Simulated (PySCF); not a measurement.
## Geometry relaxation of C2H2Cl2F

The run: geometry relaxation of C2H2Cl2F, multiplicity 2, SMILES F[C](Cl)CCl. Method and program: PBE0-D3(BJ)/def2-SVP geometry optimisation, gas phase (PySCF 2.14.0).

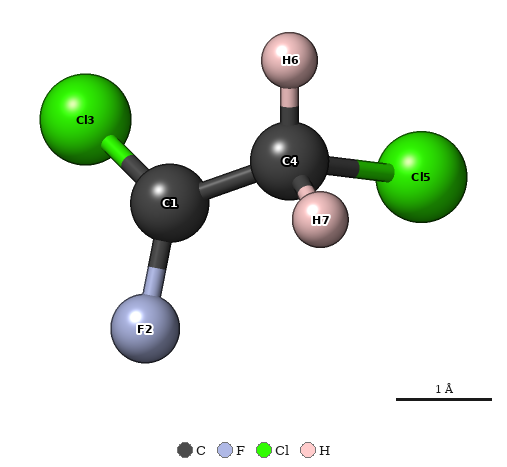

The structure as given in the input (ball-and-stick view, seen at a tilt; atoms are numbered from 1 in the order of the input). Bond lengths as drawn: C–C 1.44 Å, C–Cl 1.69 to 1.88 Å, C–F 1.34 Å and C–H 1.09 Å.

## Input file
```
{"job": {"xc": "PBE0", "basis": "def2-SVP", "d3": "d3bj", "grid": 1, "kind": "geom"}, "charge": 0, "multiplicity": 2}
C     -0.426286     0.804150    -0.394359
F      0.572138     0.356572    -1.176025
Cl    -0.062463     2.232316     0.436961
C     -1.415086    -0.141145     0.056289
Cl    -0.814490    -1.121550     1.545042
H     -2.320249     0.340929     0.411431
H     -1.616182    -0.900272    -0.695127
```

The first line tells a small driver script what to run in PySCF; the rest is the geometry in Å.

Run on 1 CPU thread, shared host.

Launch command:
```bash
OMP_NUM_THREADS=1 python <driver script> task.json out
```

## The program's output
```
step   0  E = -1096.68755350  max force = 0.020023
step   1  E = -1096.68857559  max force = 0.007959
step   2  E = -1096.68848357  max force = 0.010506
step   3  E = -1096.68952585  max force = 0.003463
step   4  E = -1096.68963715  max force = 0.001700
step   5  E = -1096.68967115  max force = 0.000627
step   6  E = -1096.68969344  max force = 0.000746
step   7  E = -1096.68970297  max force = 0.000882
step   8  E = -1096.68971152  max force = 0.000612
step   9  E = -1096.68971603  max force = 0.000409
optimisation converged
```

## Trajectory as extended XYZ (Å, eV, eV/Å), 10 frames, from step=0 to step=9
```
7
Properties=species:S:1:pos:R:3:forces:R:3 step=0 energy=-29842.38836
C    -0.4263    0.8042   -0.3944    0.8276  -0.0379  -1.0296
F     0.5721    0.3566   -1.1760   -0.7205   0.2183   0.6284
Cl   -0.0625    2.2323    0.4370   -0.0062   0.0653   0.1431
C    -1.4151   -0.1411    0.0563    0.4199  -0.5154   0.8678
Cl   -0.8145   -1.1216    1.5450   -0.1247   0.1991  -0.3153
H    -2.3203    0.3409    0.4114   -0.2984   0.1942   0.0045
H    -1.6162   -0.9003   -0.6951   -0.0978  -0.1237  -0.2990
7
Properties=species:S:1:pos:R:3:forces:R:3 step=1 energy=-29842.41617
C    -0.3710    0.7622   -0.4699    0.1716  -0.1973   0.4093
F     0.7543    0.1570   -0.8024    0.0454  -0.2393  -0.3452
Cl   -0.0577    2.2187    0.3695   -0.1962   0.3147   0.0656
C    -1.4386   -0.1368    0.0270   -0.0961   0.2770  -0.3049
Cl   -0.9914   -0.9277    1.5709    0.0434  -0.1183   0.2139
H    -2.3630    0.4316    0.2000    0.0508  -0.0511  -0.0632
H    -1.6154   -0.9322   -0.7108   -0.0189   0.0143   0.0244
7
Properties=species:S:1:pos:R:3:forces:R:3 step=2 energy=-29842.41367
C    -0.3340    0.7556   -0.4394   -0.4553  -0.4589   0.1120
F     0.7430    0.1052   -0.8530    0.1226   0.5402   0.1495
Cl   -0.1164    2.2498    0.3777    0.3525  -0.1914  -0.1798
C    -1.4214   -0.1284    0.0335   -0.0214   0.2149  -0.2285
Cl   -1.0134   -0.9490    1.5854    0.0002  -0.0498   0.0927
H    -2.3376    0.4528    0.1936   -0.0051  -0.0282   0.0166
H    -1.6030   -0.9130   -0.7137    0.0066  -0.0268   0.0376
7
Properties=species:S:1:pos:R:3:forces:R:3 step=3 energy=-29842.44203
C    -0.3441    0.7502   -0.4362   -0.1490  -0.1494   0.1058
F     0.7567    0.1440   -0.8487   -0.0488   0.1195   0.0290
Cl   -0.0806    2.2460    0.3599    0.0581  -0.0914  -0.0582
C    -1.4305   -0.1342    0.0349    0.1331   0.1765  -0.1781
Cl   -1.0255   -0.9561    1.5912   -0.0097  -0.0361   0.0677
H    -2.3485    0.4437    0.1936    0.0028   0.0037   0.0097
H    -1.6101   -0.9208   -0.7105    0.0136  -0.0228   0.0240
7
Properties=species:S:1:pos:R:3:forces:R:3 step=4 energy=-29842.44506
C    -0.3468    0.7469   -0.4327   -0.0224  -0.0116   0.0676
F     0.7540    0.1523   -0.8557   -0.0058  -0.0184  -0.0342
Cl   -0.0661    2.2386    0.3595   -0.0066  -0.0134  -0.0041
C    -1.4304   -0.1329    0.0336    0.0390   0.0753  -0.0874
Cl   -1.0382   -0.9555    1.5983   -0.0069  -0.0150   0.0341
H    -2.3478    0.4466    0.1891   -0.0061  -0.0041   0.0064
H    -1.6075   -0.9233   -0.7080    0.0089  -0.0128   0.0176
7
Properties=species:S:1:pos:R:3:forces:R:3 step=5 energy=-29842.44599
C    -0.3450    0.7450   -0.4294    0.0176   0.0322   0.0271
F     0.7502    0.1515   -0.8677   -0.0034  -0.0321  -0.0297
Cl   -0.0547    2.2326    0.3644   -0.0078  -0.0016   0.0060
C    -1.4301   -0.1298    0.0324   -0.0094   0.0065  -0.0210
Cl   -1.0505   -0.9519    1.6047   -0.0021  -0.0016   0.0135
H    -2.3480    0.4499    0.1847   -0.0017  -0.0010  -0.0017
H    -1.6045   -0.9244   -0.7051    0.0069  -0.0024   0.0058
7
Properties=species:S:1:pos:R:3:forces:R:3 step=6 energy=-29842.44659
C    -0.3422    0.7430   -0.4265    0.0241   0.0384  -0.0097
F     0.7428    0.1461   -0.8852    0.0004  -0.0158  -0.0124
Cl   -0.0375    2.2233    0.3733    0.0045  -0.0017   0.0064
C    -1.4309   -0.1256    0.0318   -0.0306  -0.0378   0.0361
Cl   -1.0644   -0.9446    1.6129   -0.0002   0.0103  -0.0116
H    -2.3488    0.4551    0.1792   -0.0006   0.0025  -0.0052
H    -1.6018   -0.9246   -0.7014    0.0024   0.0041  -0.0036
7
Properties=species:S:1:pos:R:3:forces:R:3 step=7 energy=-29842.44685
C    -0.3408    0.7419   -0.4260    0.0101   0.0209  -0.0229
F     0.7362    0.1406   -0.8983    0.0006  -0.0019  -0.0011
Cl   -0.0226    2.2157    0.3796    0.0101  -0.0022   0.0053
C    -1.4324   -0.1228    0.0327   -0.0196  -0.0356   0.0454
Cl   -1.0712   -0.9382    1.6176    0.0004   0.0095  -0.0163
H    -2.3498    0.4594    0.1772    0.0003   0.0035  -0.0048
H    -1.6022   -0.9237   -0.6986   -0.0019   0.0058  -0.0056
7
Properties=species:S:1:pos:R:3:forces:R:3 step=8 energy=-29842.44708
C    -0.3401    0.7406   -0.4274   -0.0076  -0.0067  -0.0240
F     0.7265    0.1327   -0.9154    0.0000   0.0105   0.0072
Cl   -0.0016    2.2048    0.3864    0.0112  -0.0003   0.0033
C    -1.4349   -0.1195    0.0354    0.0021  -0.0142   0.0315
Cl   -1.0757   -0.9305    1.6222    0.0011   0.0034  -0.0138
H    -2.3507    0.4659    0.1777    0.0003   0.0032   0.0000
H    -1.6062   -0.9212   -0.6947   -0.0070   0.0041  -0.0041
7
Properties=species:S:1:pos:R:3:forces:R:3 step=9 energy=-29842.44721
C    -0.3407    0.7397   -0.4301   -0.0135  -0.0210  -0.0128
F     0.7194    0.1274   -0.9267   -0.0021   0.0119   0.0065
Cl    0.0126    2.1976    0.3889    0.0066   0.0016   0.0013
C    -1.4368   -0.1174    0.0384    0.0134   0.0072   0.0053
Cl   -1.0742   -0.9274    1.6232    0.0026  -0.0038  -0.0043
H    -2.3504    0.4711    0.1823    0.0008   0.0020   0.0049
H    -1.6127   -0.9181   -0.6918   -0.0079   0.0022  -0.0009
```

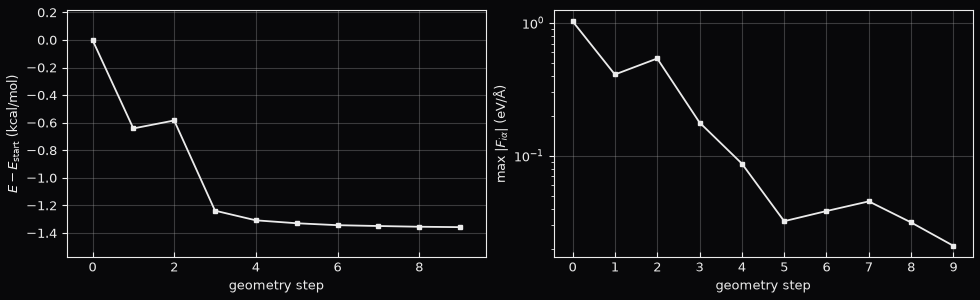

Progress of the relaxation, step by step (steps are counted from 0).

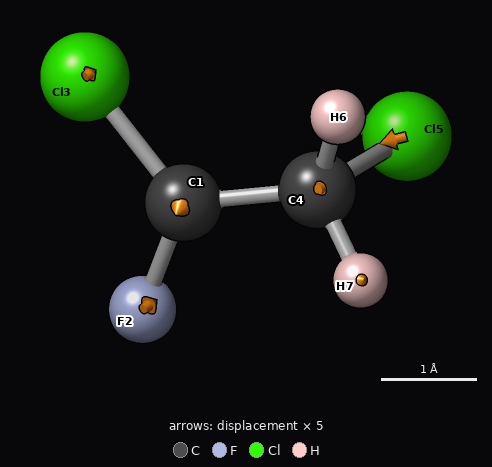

The starting structure with the displacements as orange arrows, magnified 5 times (ball-and-stick view, seen at a tilt). The two geometries are laid on each other by the best rigid fit. After 9 geometry steps the energy has fallen by 1.36 kcal/mol. The largest force component goes from 1 to 0.021 eV/Å. Cl5 moves most after the best rigid fit: 0.062 Å. By element the largest moves are Cl 0.062 Å, C 0.051 Å, F 0.049 Å, H 0.020 Å. Distances before and after: C4–Cl5 1.881 → 1.816 Å, C1–C4 1.440 → 1.468 Å, C1–F2 1.345 → 1.321 Å, C1–Cl3 1.692 → 1.709 Å. Among the angles that change: Cl3–C1–C4 123.2° → 120.0°, Cl5–C4–H6 103.8° → 106.9°, H6–C4–H7 112.5° → 110.2°. (Atoms are counted from 1 in the order of the input.)

## Key numbers

- outcome: converged
- total energy: −1096.689716 hartree
- ⟨S²⟩: 0.755
- dipole moment: 1.75 D
- point group: C1
- wall time: 31 s
- peak memory: 0.8 GiB

Hardware used: one thread of Intel Xeon Platinum 8559C. The machine was shared with other jobs.
